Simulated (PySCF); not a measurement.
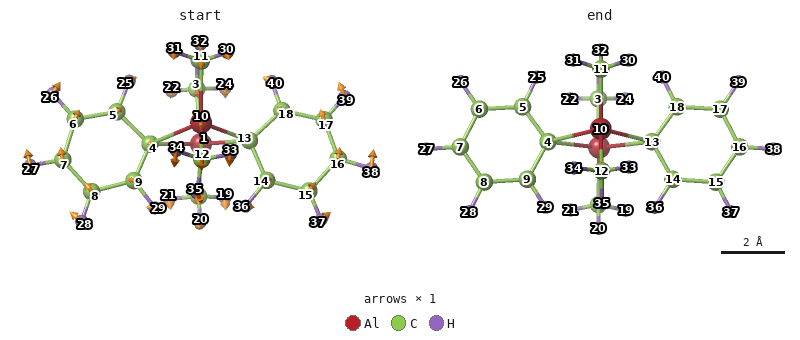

The structure of C₁₆H₂₂Al₂ before (left) and after (right) a relaxation, at one scale. The orange arrows give the displacements, at their true length.

A ball-and-stick model, seen at a tilt.

The start comes from GFN2-xTB. Its atoms were then displaced at random by about 0.03 Å.

The calculation used PySCF, PBE0-D3(BJ)/def2-SVP geometry optimisation, gas phase. 

**What changed between the two?**

The atom that moves furthest after the best rigid fit is an H atom (0.66 Å). By element the largest moves are H 0.66 Å, C 0.43 Å, Al 0.20 Å. Among the contacts that change: Al–C 2.085 → 1.966 Å, Al–C 2.037 → 2.147 Å, C–H 1.008 → 1.103 Å, C–C 1.329 → 1.414 Å. Among the angles between lasting bonds that change: Al–C–H 120.7° → 113.4°, C–C–H 126.6° → 120.0°, C–C–H 112.7° → 119.3°. Over 24 geometry steps the energy falls by 43.4 kcal/mol.

The PBE0-D3(BJ)/def2-SVP geometry optimisation behind this (40 atoms in its input) took 23 min on 2 threads of Intel Xeon 6975P-C, with a peak memory of 4.1 GiB. The host was shared, so the time is rough.
